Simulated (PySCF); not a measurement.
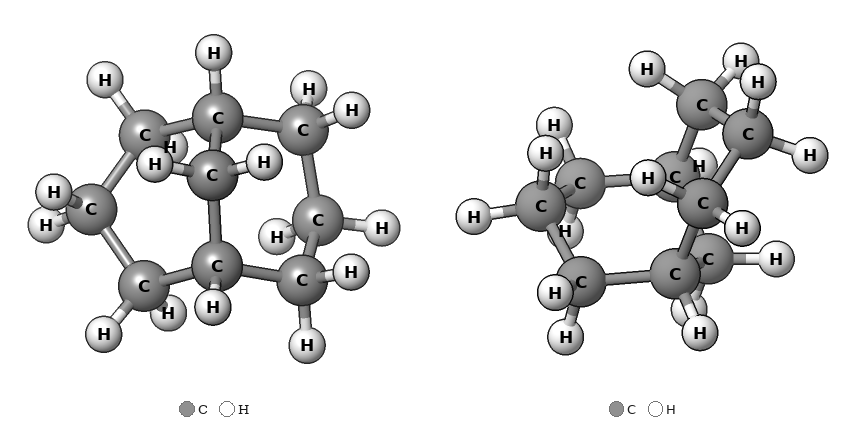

Both panels show the same species.

**Give the formula.**

C₉H₁₆, 25 atoms: 9 carbon and 16 hydrogen.

**Write the SMILES.**

C1C[C@H]2CCC[C@@H](C1)C2

**Does it have rings?**

Independent rings (smallest set): 2 of 6 members.

**How many bonds of each kind are drawn?**

16 C–H, 10 C–C.

The parts below concern this one geometry. Atoms keep their numbers from picture to picture. Computed geometry: PBE0-D3(BJ)/def2-SVP optimisation. No frequency run is at hand to confirm it as a minimum.

## Geometry

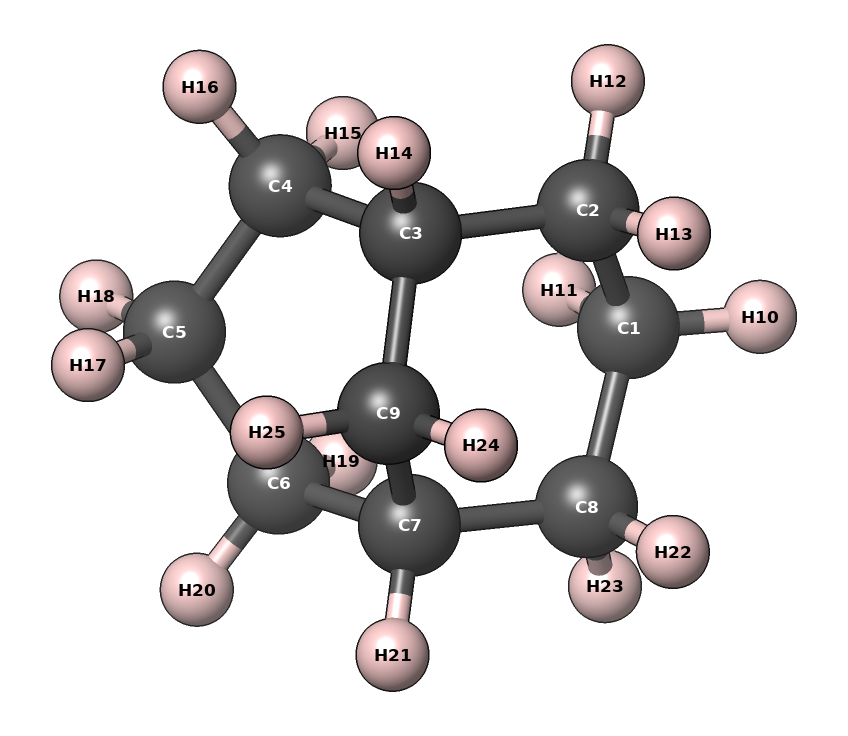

The atoms are numbered. No frequency run is at hand to confirm it as a minimum.

Give these bond angles: C1–C2–C3, C2–C1–C8, C2–C1–H10, C2–C1–H11, C2–C3–C4, C3–C4–H15, C3–C9–C7, C4–C5–C6, C5–C4–H16, C5–C6–H19, C7–C8–H23, C9–C3–H14.

```json
{"angle": "C1–C2–C3", "degrees": "112.2"}
{"angle": "C2–C1–C8", "degrees": "112.0"}
{"angle": "C2–C1–H10", "degrees": "110.2"}
{"angle": "C2–C1–H11", "degrees": "109.4"}
{"angle": "C2–C3–C4", "degrees": "112.2"}
{"angle": "C3–C4–H15", "degrees": "109.5"}
{"angle": "C3–C9–C7", "degrees": "109.1"}
{"angle": "C4–C5–C6", "degrees": "112.3"}
{"angle": "C5–C4–H16", "degrees": "109.4"}
{"angle": "C5–C6–H19", "degrees": "109.0"}
{"angle": "C7–C8–H23", "degrees": "110.1"}
{"angle": "C9–C3–H14", "degrees": "108.9"}
```

## Bond orders

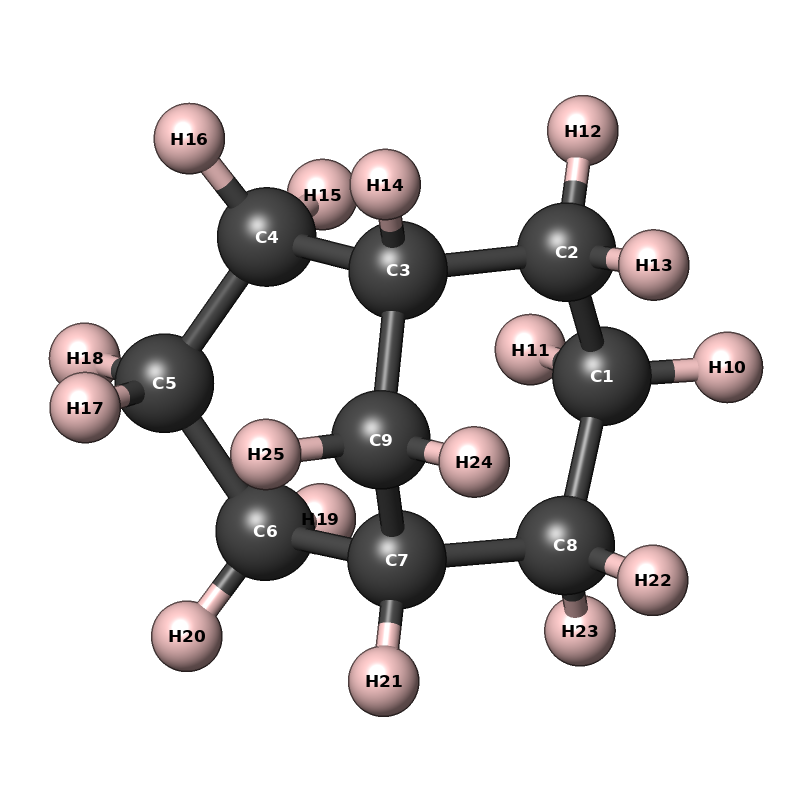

Every bond is drawn as one stick. No frequency run is at hand to confirm it as a minimum. Computed with PBE0/pcSseg-1 in benzene (IEF-PCM) (PySCF 2.14.0).

List the Mayer bond orders of C1–C2, C4–C5, C3–C4, C2–C3, C3–C9 (bonds between heavy atoms, one of each equivalent set). Atoms whose distances differ by more than 0.02 Å in this geometry are listed apart.

```csv
bond,Mayer order,length (Å)
C1–C2,1.03,1.526
C4–C5,1.05,1.527
C3–C4,0.96,1.552
C2–C3,1.03,1.533
C3–C9,1.03,1.531
```

## Electronic properties

No frequency run is at hand to confirm it as a minimum. Method: PBE0/pcSseg-1 in cyclohexane (IEF-PCM) (PySCF 2.14.0).

**Give the dipole moment at this level.**

0.10 D.

**Give the HOMO energy (Kohn–Sham orbital) at this level.**

−7.82 eV.

**What is the LUMO energy (Kohn–Sham orbital)?**

1.27 eV.

## NMR shielding

The questions are on isotropic NMR shieldings of the H atoms. No frequency run is at hand to confirm it as a minimum. Properties computed with GIAO PBE0/pcSseg-1 NMR shielding, non-relativistic, IEF-PCM cyclohexane (PySCF 2.14.0).

Give the isotropic NMR shieldings of the H atoms atom by atom.

| atom | σ (ppm) |
| --- | --- |
| H10 | 30.13 |
| H11 | 29.60 |
| H12 | 30.04 |
| H13 | 30.03 |
| H14 | 29.61 |
| H15 | 30.18 |
| H16 | 29.52 |
| H17 | 29.93 |
| H18 | 30.04 |
| H19 | 30.19 |
| H20 | 29.51 |
| H21 | 29.61 |
| H22 | 30.02 |
| H23 | 30.05 |
| H24 | 30.36 |
| H25 | 29.66 |

## Charges

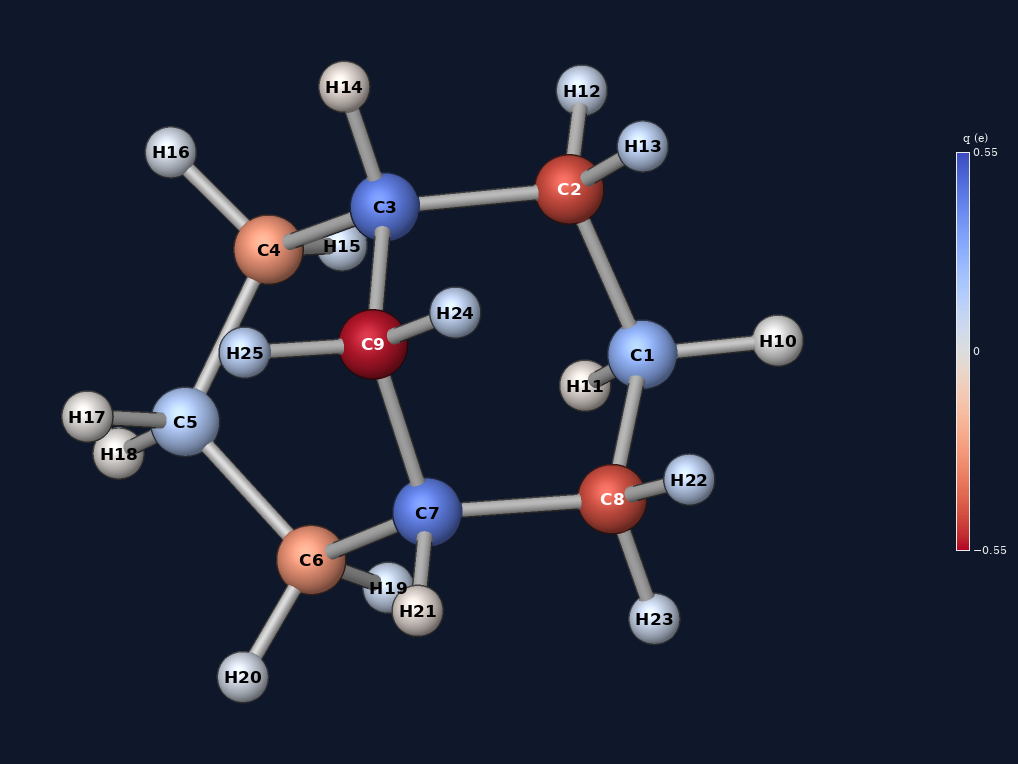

Atoms are coloured by their ESP-fitted charges. No frequency run is at hand to confirm it as a minimum. Method: PBE0/pcSseg-1 in benzene (IEF-PCM) (PySCF 2.14.0).

**Which atom carries the highest charge (most positive or least negative)?**

C3, C7 (0.41 to 0.42 e).

**And the lowest?**

C9 (−0.53 e).

List the ESP-fitted charges.

| atom | value (e) |
| --- | --- |
| C1 | 0.25 |
| C2 | −0.45 |
| C3 | 0.42 |
| C4 | −0.28 |
| C5 | 0.16 |
| C6 | −0.28 |
| C7 | 0.41 |
| C8 | −0.44 |
| C9 | −0.53 |
| H10 | 0.00 |
| H11 | −0.02 |
| H12 | 0.07 |
| H13 | 0.11 |
| H14 | −0.03 |
| H15 | 0.08 |
| H16 | 0.04 |
| H17 | −0.01 |
| H18 | −0.01 |
| H19 | 0.08 |
| H20 | 0.04 |
| H21 | −0.03 |
| H22 | 0.11 |
| H23 | 0.07 |
| H24 | 0.11 |
| H25 | 0.12 |

Wall times with 25 atoms in the input: PBE0/pcSseg-1 NMR shielding (2 runs), 63 to 73 s each; PBE0-D3(BJ)/def2-SVP geometry optimisation, 1.9 min. They ran on one thread of Intel Xeon Platinum 8488C. The times give a sense of scale, and aren't a controlled comparison. The hosts were shared with other jobs.
